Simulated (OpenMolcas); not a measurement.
# triplet AlH2F: levels of theory compared

Aim: a comparison of 6 runs (UHF/STO-3G, UM06-2X/STO-3G, UPBE/STO-3G, USVWN5/STO-3G, ROMP2/STO-3G, ROCCSD(T)/STO-3G) of triplet AlH2F. 

The calculation is run with OpenMolcas 26.06.

## 1. The molecule

AlH2F has 4 atoms, charge 0, and is taken as a triplet. As SMILES of the parent species, `[H][Al]([H])[F]`. Geometry: a GFN2-xTB relaxation, a rough one for these elements and not checked as a minimum. That shape belongs to the parent species and isn't relaxed for this state.

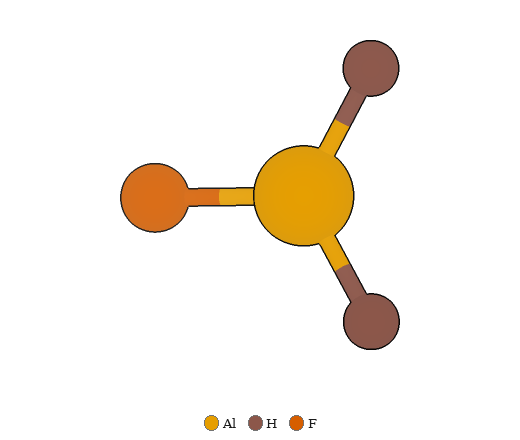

The structure, seen from a chosen angle (aluminium amber, hydrogen brown, fluorine orange).

## 2. A single-point energy at UHF/STO-3G (run 1)

mol.input reads:

```
* AlFH2 Hartree-Fock
&GATEWAY
BasLib=$CurrDir
Coord
4
angstrom
Al       0.019600       0.032680       0.000940
H        1.546910      -0.017870       0.014080
H       -0.738990       1.358820      -0.019420
F       -0.827520      -1.373630       0.004400
Basis=STO-3G
Group=NoSym
&SEWARD
&SCF
UHF
Spin=3
Thresholds=1e-10 1e-07 1e-07 1e-05
PrOrbitals=1 1
```

The basis set STO-3G is read from a file made from the Basis Set Exchange's data (not shown).

Launch:

```sh
export MOLCAS_MEM=1860
pymolcas mol.input > mol.log
```

What it wrote:

```text
--- Start Module: gateway ---
[...]
--- Stop Module: gateway /rc=_RC_ALL_IS_WELL_ ---
--- Start Module: seward ---
[...]
      Basis functions           16
--- Stop Module: seward /rc=_RC_ALL_IS_WELL_ ---
--- Start Module: scf ---
[...]
       Convergence after  47 Iterations
[...]
::    Total SCF energy                               -337.9461161332
[...]
      Total spin, S                                     1.0056482392
[...]
      Total electronic charge=   24.000000
      Total            charge=   -0.000000
[...]
      Dipole Moment (debye):
      Origin of the operator (angstrom)=   -0.2996   -0.4972    0.0022
                   X= -2.1191E+00               Y= -3.5178E+00               Z= -7.4886E-03           Total=  4.1067E+00
      Quadrupole Moment (debye*angstrom):
[...]
--- Stop Module: scf /rc=_RC_ALL_IS_WELL_ ---
[...]
```

Wall time 2.5 s (1 thread of Arm Neoverse V1, shared host); peak memory 0.37 GiB.

## 3. A single-point energy at UM06-2X/STO-3G (run 2)

mol.inp reads:

```
>>> EXPORT MOLCAS_PRINT=2

&GATEWAY
 BasLib=$CurrDir
 Coord
 4
 angstrom
 Al       0.019600       0.032680       0.000940
 H        1.546910      -0.017870       0.014080
 H       -0.738990       1.358820      -0.019420
 F       -0.827520      -1.373630       0.004400
 Basis=STO-3G
 Group=NoSym

&SEWARD
 GridInput
 Grid=UltraFine
 End of Grid

&SCF
 UHF
 Spin=3
 KSDFT=M062X
 Thresholds=1e-10 1e-07 1e-07 1e-05
 PrOrbitals=1 1
```

The basis set STO-3G is read from a file made from the Basis Set Exchange's data (not shown).

Launch:

```sh
export MOLCAS_MEM=1860
pymolcas mol.inp > mol.log
```

What it wrote:

```text
--- Start Module: gateway ---
[...]
--- Stop Module: gateway /rc=_RC_ALL_IS_WELL_ ---
--- Start Module: seward ---
[...]
      Basis functions           16
--- Stop Module: seward /rc=_RC_ALL_IS_WELL_ ---
--- Start Module: scf ---
[...]
       Convergence after  19 Iterations
[...]
::    Total KS-DFT energy                            -338.8323185800
[...]
      Total spin, S                                     1.0008153227
[...]
      Total electronic charge=   24.000000
      Total            charge=   -0.000000
[...]
      Dipole Moment (debye):
      Origin of the operator (angstrom)=   -0.2996   -0.4972    0.0022
                   X= -3.7083E-01               Y= -6.1703E-01               Z= -1.0501E-02           Total=  7.1996E-01
      Quadrupole Moment (debye*angstrom):
[...]
--- Stop Module: scf /rc=_RC_ALL_IS_WELL_ ---
[...]
```

Run time: 9.3 s. Hardware: 1 thread of Arm Neoverse V1, shared host; peak memory 0.37 GiB.

## 4. A single-point energy at UPBE/STO-3G (run 3)

mol.inp reads:

```
>>> EXPORT MOLCAS_PRINT=2
&GATEWAY
BasLib
$CurrDir
Coord
4
angstrom
Al       0.019600       0.032680       0.000940
H        1.546910      -0.017870       0.014080
H       -0.738990       1.358820      -0.019420
F       -0.827520      -1.373630       0.004400
Basis
STO-3G
Group
NoSym
&SEWARD
GridInput
Grid=UltraFine
End of Grid
&SCF
UHF
Spin
3
KSDFT
PBE
Thresholds
1e-10 1e-07 1e-07 1e-05
PrOrbitals
1 1
```

The basis set STO-3G is read from a file made from the Basis Set Exchange's data (not shown).

Launch:

```sh
export MOLCAS_MEM=1860
pymolcas mol.inp > mol.log
```

What it wrote:

```text
--- Start Module: gateway ---
[...]
--- Stop Module: gateway /rc=_RC_ALL_IS_WELL_ ---
--- Start Module: seward ---
[...]
      Basis functions           16
--- Stop Module: seward /rc=_RC_ALL_IS_WELL_ ---
--- Start Module: scf ---
[...]
       Convergence after  18 Iterations
[...]
::    Total KS-DFT energy                            -338.5996051950
[...]
      Total spin, S                                     1.0002035215
[...]
      Total electronic charge=   24.000000
      Total            charge=   -0.000000
[...]
      Dipole Moment (debye):
      Origin of the operator (angstrom)=   -0.2996   -0.4972    0.0022
                   X= -2.9474E-01               Y= -4.9021E-01               Z= -8.4405E-03           Total=  5.7205E-01
      Quadrupole Moment (debye*angstrom):
[...]
--- Stop Module: scf /rc=_RC_ALL_IS_WELL_ ---
[...]
```

It took 6.9 s on 1 thread of Arm Neoverse V1, shared host; peak memory 0.37 GiB.

Runs 4 to 5 aren't shown in full; the table further down has their settings and results.

## 5. A single-point energy at ROCCSD(T)/STO-3G (run 6)

mol.inp reads:

```
* AlFH2 CCSD(T)

&GATEWAY
  BasLib=$CurrDir
  Coord
  4
  angstrom
  Al       0.019600       0.032680       0.000940
  H        1.546910      -0.017870       0.014080
  H       -0.738990       1.358820      -0.019420
  F       -0.827520      -1.373630       0.004400
  Basis=STO-3G
  Group=NoSym

&SEWARD

&SCF
  UHF
  Spin=3
  Thresholds=1e-10 1e-07 1e-07 1e-05
  PrOrbitals=1 1

&RASSCF
  FileOrb=$Project.UnaOrb
  Spin=3
  Nactel=2 0 0
  Inactive=11
  Ras2=2
  OutOrbitals=Canonical
  OrbListing=Nothing

&MOTRA
  JobIph
  Frozen=6

&CCSDT
  CCT
  Triples=3
  Iterations=80
  Accuracy=1e-08
  Extrapolation=5 4
```

The basis set STO-3G is read from a file made from the Basis Set Exchange's data (not shown).

Launch:

```sh
export MOLCAS_MEM=1860
pymolcas mol.inp > mol.log
```

What it wrote:

```text
--- Start Module: gateway ---
[...]
--- Stop Module: gateway /rc=_RC_ALL_IS_WELL_ ---
[...]
      Basis functions           16
[...]
       Convergence after  47 Iterations
[...]
::    Total SCF energy                               -337.9461161332
[...]
      Total spin, S                                     1.0056482392
[...]
      Number of active orbitals                  2
[...]
      Spin quantum number                      1.0
[...]
      Active orbitals                            2
[...]
      Number of CSFs                             1
[...]
      Number of root(s) required                 1
[...]
      Convergence after 13 iterations
[...]
      printout of CI-coefficients larger than  0.05 for root  1
      energy=    -337.943126
      conf/sym  11     Coeff  Weight
             1  uu   1.00000 1.00000
      Natural orbitals and occupation numbers for root  1
      sym 1:   1.000000   1.000000
      ************************************************************************************************************************
      *                                                    Final results                                                     *
[...]
::    RASSCF root number  1 Total energy:   -337.94312599
[...]
      Total electronic charge=   24.000000
      Total            charge=   -0.000000
[...]
      Dipole Moment (debye):
      Origin of the operator (angstrom)=   -0.2996   -0.4972    0.0022
                   X= -2.0884E+00               Y= -3.4670E+00               Z= -1.8059E-02           Total=  4.0475E+00
      Quadrupole Moment (debye*angstrom):
[...]
--- Start Module: motra ---
[...]
      Convergence after                    27  Iterations
      Total energy (diff) :    -338.00189587      -0.00000001
[...]
 METHOD                       : CCSD+T(CCSD)+<T3(1)WT1>+<T3(1)UT2> = CCSD(T)
[...]
       CCSD     =      -338.0018958681708
[...]
```

Run time: 3.6 s. Hardware: 1 thread of Arm Neoverse V1, shared host; peak memory 0.37 GiB.

## 6. All runs side by side

```csv
run,level,integration grid,frozen core orbitals,energy (Eh),dipole moment (D),⟨S²⟩,wall time
1,UHF/STO-3G,–,–,-337.946116,4.11,2.017,2.5 s
2,UM06-2X/STO-3G,UltraFine,–,-338.832319,0.72,2.002,9.3 s
3,UPBE/STO-3G,UltraFine,–,-338.599605,0.57,2.001,6.9 s
4,USVWN5/STO-3G,UltraFine,–,-337.090728,0.35,2.000,5.4 s
5,ROMP2/STO-3G,–,6,-337.978157,–,–,3.6 s
6,ROCCSD(T)/STO-3G,–,6,-338.003411,–,–,3.6 s
```

## 7. Summary of results

| quantity | value |
| --- | --- |
| run 6: total energy | -338.00341 Eh |
| run 6: (T) correction | -1.52 mEh |

**Reading.** Over runs 1, 2, 3, 4 the dipole moment (its size) runs from 0.35 D (USVWN5/STO-3G) to 4.11 D (UHF/STO-3G). Totals of different functionals can't be ranked against each other. In runs 1, 2, 3, 4, 5, 6 the basis is minimal, so the values are rough. All runs together took 31 s, the longest 9.3 s.
